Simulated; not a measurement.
**IrSe3: a trial structure relaxed**

Aim: relax IrSe3 from this start, ReO3 type (Pm-3m, No. 221), and see where it ends.

Computed with an electronic-structure code (DFT PBE, scalar-relativistic, plane waves, PAW, unless a step's input says otherwise).

**1. The structure to begin with**

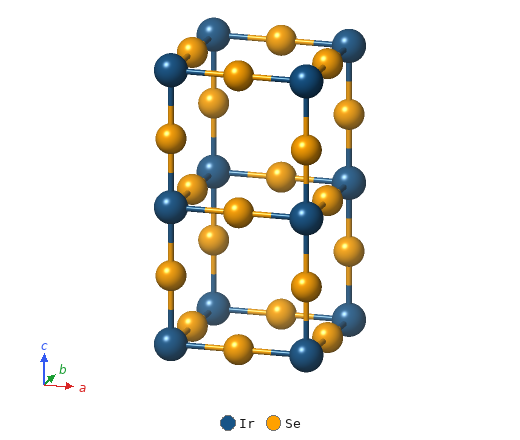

The starting structure, seen slightly off an axis (iridium blue, selenium orange). 1×1×2 cells are drawn. Atoms on the faces are drawn again on the opposite ones.

As a file:

```cif
data_structure
_symmetry_space_group_name_H-M 'P 1'
_symmetry_Int_Tables_number 1
_cell_length_a 4.8763
_cell_length_b 4.8763
_cell_length_c 4.8763
_cell_angle_alpha 90.000
_cell_angle_beta 90.000
_cell_angle_gamma 90.000
_cell_volume 115.95
loop_
_atom_site_label
_atom_site_type_symbol
_atom_site_fract_x
_atom_site_fract_y
_atom_site_fract_z
_atom_site_occupancy
Ir1 Ir 0.00000 0.00000 0.00000 1
Se1 Se 0.50000 0.00000 0.00000 1
Se2 Se 0.00000 0.50000 0.00000 1
Se3 Se 0.00000 0.00000 0.50000 1
```

**2. A first look at the start**

Input file input.yaml:

```yaml
crystal:
  lattice:
    - [4.8762879869, 0.0, 0.0]
    - [0.0, 4.8762879869, 0.0]
    - [0.0, 0.0, 4.8762879869]
  atoms:
    - { symbol: Ir, position: [0.0, 0.0, 0.0], spin: 1.0 }
    - { symbol: Se, position: [0.5, 0.0, 0.0] }
    - { symbol: Se, position: [0.0, 0.5, 0.0] }
    - { symbol: Se, position: [0.0, 0.0, 0.5] }
basis:
  ecutwfc: 420
kpoints:
  mp_grid: { grid: [4, 4, 4] }
hamiltonian:
  xc: pbe
scf:
  occupations: { method: gaussian, width: 0.1 }
  lower_state_search: "off"
output:
  forces: true
  stress: true
  eigenvalues: true
  populations: true
magnetization:
  spin_polarized: true
```

Run with:

```console
> dft run input.yaml --threads 1 --pin off --max-ram 2560MiB --backend cpu --events-out ev --progress --plain --runs-dir out
```

Output, shortened:

```text
Warning: RAYON_NUM_THREADS=1 ignored (pool sized by the plan → 1); use --threads N
[...]
Pseudopotentials: kind: paw
Pseudopotential: Ir, paw, valence charge 17, recommended cutoff 420 eV (normal), Ir.paw
Pseudopotential: Se, paw, valence charge 16, recommended cutoff 420 eV (normal), Se.paw
Functional definition: PBE
[...]
Crystal: 4 atoms, lattice volume = 115.949 Å³
Basis set: ecut = 420 eV, 2301 PW (Γ), exchange–correlation on 72×72×72 points (8 copies of the dense FFT grid, shifted against one another)
Bands: 40, of which v1, the nominal top of the filled ones, is band 33 counted from 1 (32 counted from 0)
Symmetry: 48 space group operations
Space group: Pm-3m (ITA 221), of the structure as read, at distance tolerance 4.9e-5 Å
Magnetic group: BNS 221.92 (UNI 1594), of the structure as read, at distance tolerance 4.9e-5 Å
k-points: 10 of 64
[...]
Starting moments: Σ|m| = 1 μB on 1 of 4 sites
[...]
SCF iter   1: F=—  HF=-28339.718370 eV  |F-HF|=—  |Δ(HF+E_count)|=         —  Δρ=2.18e-2 (↑1.38e-2 ↓2.18e-2)  dr2=5.96e-1  dr2_m=2.78e-1  M=0.330 μB ∫|m|=0.375 μB  β_m=0.30  ethr=9.11e-4  ⟨swp⟩=1.2  Hψ=3932  notcnv=0
[...]
spin-set hold released at iteration 7 (site moments contracting): the magnetisation degrees of freedom join the quasi-Newton model from the next iteration; the mixer history was flushed
[...]
SCF iter  17: F=-28339.721224 eV  HF=-28339.721224 eV  |F-HF|=1.82e-11  |Δ(HF+E_count)|=  4.51e-10  Δρ=1.45e-7 (↑1.40e-7 ↓1.45e-7)  dr2=1.79e-11  dr2_m=1.96e-11  M=-0.000 μB ∫|m|=0.000 μB  ethr=1.00e-12  ⟨swp⟩=1.0  Hψ=2301  notcnv=0
WARN: the starting moments were not kept: the SCF closed with an absolute magnetisation of 2.4e-5 μB, where they sum to 1 μB in size (1 site). That is at most 0.1 of that sum. Measured as dr2_m measures the in/out step, that magnetisation stands 5.7e-11 eV from none, at or under the [...]
SCF converged after 17 iterations
Magnetization: -0.0000 μB (32.5000 up, 32.5000 down)
Absolute magnetization: 0.0000 μB (∫|ρ↑−ρ↓|, with the PAW one-centre terms)
Spin contamination: 0.0000 ħ² per cell (⟨S²⟩ above its minimum at these occupations)
Per-site moments (μB) at R_I (Å): [(-7.795476463721429e-6, 1.0057343972981252), (-2.4286606821389723e-6, 1.0057343972981252), (-2.428660682517818e-6, 1.0057343972981252), (-2.4286606821295757e-6, 1.0057343972981252)]
Free energy (F): -28339.721224 eV
[...]
E sigma→0 (E₀):  -28339.706325 eV
Entropy (-TS):   -0.029799 eV (-7.450 meV/atom)
Fermi energy:    6.665944 eV
[...]
--- Forces (eV/Å), atoms counted from 1 ---
  atom   1  Ir    -0.00000000    -0.00000000    -0.00000000
  atom   2  Se    -0.00000000     0.00000000     0.00000000
  atom   3  Se    -0.00000000     0.00000000    -0.00000000
  atom   4  Se    -0.00000000     0.00000000    -0.00000000
[...]
--- Stress (GPa, compression-positive) ---
        3.810313       0.000000       0.000000
        0.000000       3.810313       0.000000
       -0.000000       0.000000       3.810313
  P = ⅓ Tr σ = 3.8103 GPa (38.103 kbar)
--- Band table (eV; the first three rows and the last of 20) ---
[...]
--- Löwdin populations: 4 sites ---
  site symbol       q [e]    m [muB]
     0     Ir     16.4785    -0.0000
     1     Se     16.1007    -0.0000
     2     Se     16.1007    -0.0000
     3     Se     16.1007    -0.0000
  spilling = 0.003376 (of n_electrons = 65.000000)
```

Wall time 11 s (1 thread of Arm Neoverse V2, shared host); peak memory 0.41 GiB.

By site:

| atom | Löwdin electrons |
| --- | --- |
| Ir1 | 16.48 |
| Se2 | 16.10 |
| Se3 | 16.10 |
| Se4 | 16.10 |

The Löwdin counts miss 0.22 of the 65 electrons, which the atomic orbitals do not span, so they are no charges.

The probe gives pressure 3.8 GPa, largest force 0.00 eV/Å, gap on this mesh none (metal). By this gap the next run takes a mesh of 10×10×10.

(Continued in part 2 of 2.)
